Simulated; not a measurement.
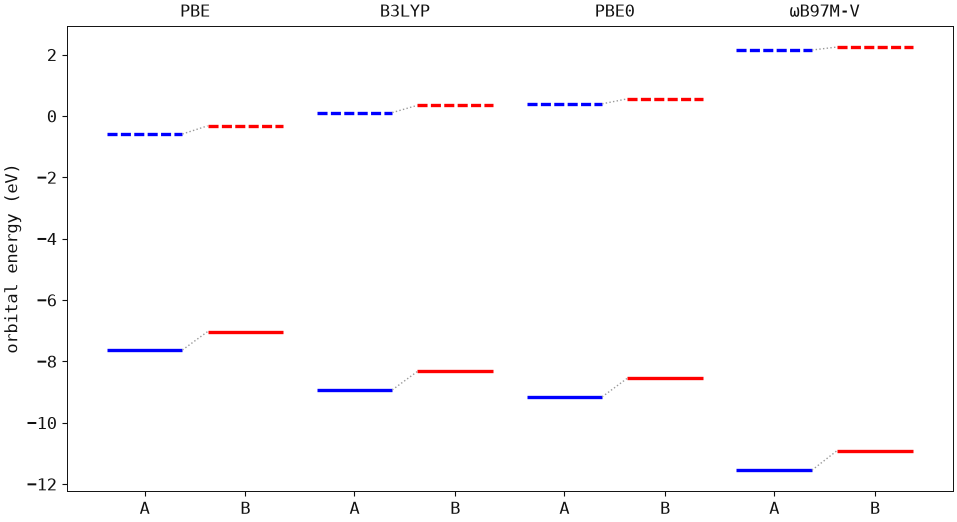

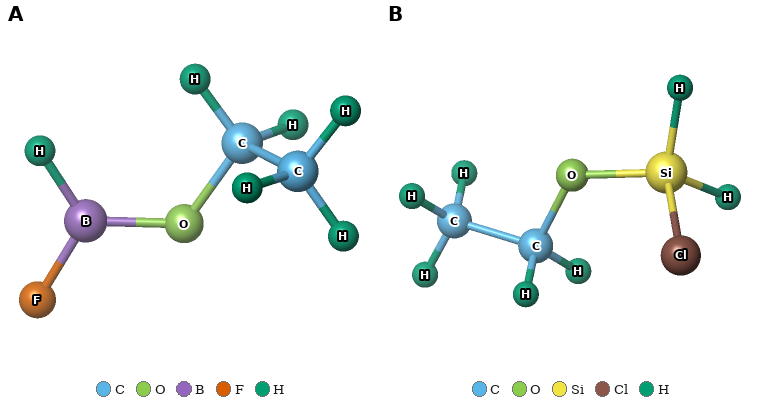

One change: A, C₂H₆BFO (SMILES CCOBF), becomes B, C₂H₇ClOSi (SMILES CCO[SiH2]Cl). BHF (bound through B) on O is replaced by SiH₂Cl (bound through Si). HOMO (solid) and LUMO (dashed) computed in def2-TZVPP at PBE0-D4/def2-TZVP geometries, both minima by their frequencies, gas phase. Empty levels above zero depend strongly on the basis.

> What does the change do to HOMO and LUMO?

PBE: the HOMO rises by 0.60 eV, the LUMO rises by 0.27 eV, and the separation goes from 7.04 to 6.71 eV. B3LYP: the HOMO rises by 0.60 eV, the LUMO rises by 0.24 eV, and the separation goes from 9.04 to 8.68 eV. PBE0: the HOMO rises by 0.61 eV, the LUMO rises by 0.16 eV, and the separation goes from 9.55 to 9.11 eV. ωB97M-V: the HOMO rises by 0.64 eV, the LUMO rises by 0.10 eV, and the separation goes from 13.70 to 13.16 eV.

> Do the functionals agree on the effect?

They agree on the direction for both levels; the HOMO shift lies between 0.60 and 0.64 eV and the LUMO shift between 0.10 and 0.27 eV, while the separations themselves differ by up to 6.7 eV between functionals.

Caveats: one conformer of each flexible molecule.
